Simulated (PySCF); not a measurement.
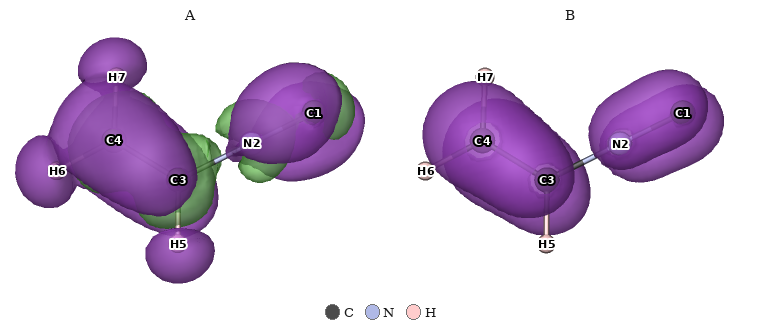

Figure 1: C$_{3}$H$_{3}$N, SMILES `[C-]#[N+]C=C`. The Fukui function f⁻ from two separate SCF calculations and the density of the HOMO, at ±0.02 e/Å³ (purple positive, green negative).

Computed with PySCF, B3LYP/6-31+G*, geometry: GFN2-xTB. No frequency check shows the geometry to be a minimum.

Input script:

```python
import numpy as np
from pyscf import gto, scf, dft
from pyscf.scf import atom_ks, atom_hf
from scipy.linalg import block_diag

def solve(mol, dm0=None, hcore=None):
    mf = (dft.UKS if mol.spin else dft.RKS)(mol, xc='b3lyp')
    mf.grids.level = 3
    mf = mf.density_fit(auxbasis='def2-universal-jkfit')
    mf.conv_tol, mf.max_cycle = 1e-8, 80
    if hcore is not None:
        mf.get_hcore = lambda *args: hcore
    mf.kernel(dm0)
    if not mf.converged:
        mf = mf.newton().run(mf.mo_coeff, mf.mo_occ, max_cycle=30)
    assert mf.converged, 'SCF not converged'
    return mf

mol = gto.M(atom='''
C     -1.89424    -0.26831     0.00000
N     -0.77960     0.07895     0.00000
C      0.51026     0.49519     0.00000
C      1.53353    -0.34718     0.00000
H      0.62871     1.57178     0.00000
H      2.54700     0.01119     0.00000
H      1.38413    -1.41381     0.00000
''', basis='6-31+g*', charge=0, spin=0, verbose=4)
mf = solve(mol)
out = dict(e0=mf.e_tot, dm0=mf.make_rdm1(), c=mf.mo_coeff, occ=mf.mo_occ, eps=mf.mo_energy)
for name, dq, spin in [('cation', 1, 1), ('anion', -1, 1)]:
    ion = mol.copy().set(charge=mol.charge + dq, spin=spin).build()
    mi = solve(ion)
    if spin and dq > 0 and mol.nao < 130:
        c, _, stable, _ = mi.stability(return_status=True)
        if not stable:
            mi = solve(ion, mi.make_rdm1(c, mi.mo_occ))
    print(name, 'vertical energy change / eV', (mi.e_tot - mf.e_tot) * 27.211386)
    out.update({'e_' + name: mi.e_tot, 'dm_' + name: mi.make_rdm1(), 's2_' + name: mi.spin_square()[0], 'eps_' + name: mi.mo_energy, 'occ_' + name: mi.mo_occ})
# spherically averaged free atoms, for the promolecule
atm = atom_ks.get_atm_nrks(mol, xc='b3lyp')
pro = block_diag(*[(atm[a[0]][2] * atm[a[0]][3]) @ atm[a[0]][2].T for a in mol._atom])
np.savez('result.npz', pro=pro, **out)
```

Run with:

```sh
OMP_NUM_THREADS=1 python input.py
```

The run took 30 s on 1 thread of AMD EPYC 9R45 96-Core Processor (Zen 5), with other jobs on the host, peak memory 0.44 GiB.

Partitions, critical points and surface values were worked out afterwards from this run's density.

> Which panel is which, and how good is the frozen-orbital picture?

A is f⁻ (it has negative regions), B the HOMO density. The HOMO lies on C4 (37 %), C3 (27 %) and C1 (15 %); f⁻ (Hirshfeld-condensed) is largest on C1 (0.26), C4 (0.25) and C3 (0.19); the vertical ionisation energy is 10.47 eV. Relaxation shifts 24 % of the electron between atoms. The orbital energy is −7.91 eV.
